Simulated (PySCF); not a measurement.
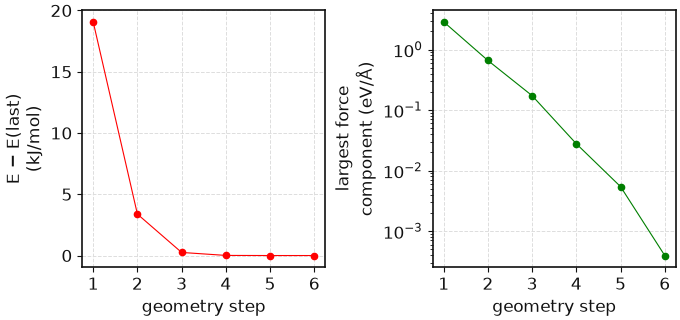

History of a geometry optimisation. The start has point group C∞v, which is kept. A held symmetry can leave a saddle point.

- system: BiOI molecule
- method: RKS-based PBE0, Bi def2-TZVP with ECP60, O def2-TZVP, I def2-TZVP with ECP28; non-relativistic Hamiltonian with scalar-relativistic core potentials; density fitting (PySCF 2.14.0)

> How did it end, and what did it gain?

The optimisation met its thresholds at geometry 6, counting the start as the first. The energy fell by about 19 kJ/mol from the first step to the last. The largest force component goes from about 2.9 eV/Å at the start to 4 × 10⁻⁴ eV/Å at the end.

Cost: the PySCF run behind this (3 atoms in its input) took 12 s (wall time) on 4 threads (processor not recorded).
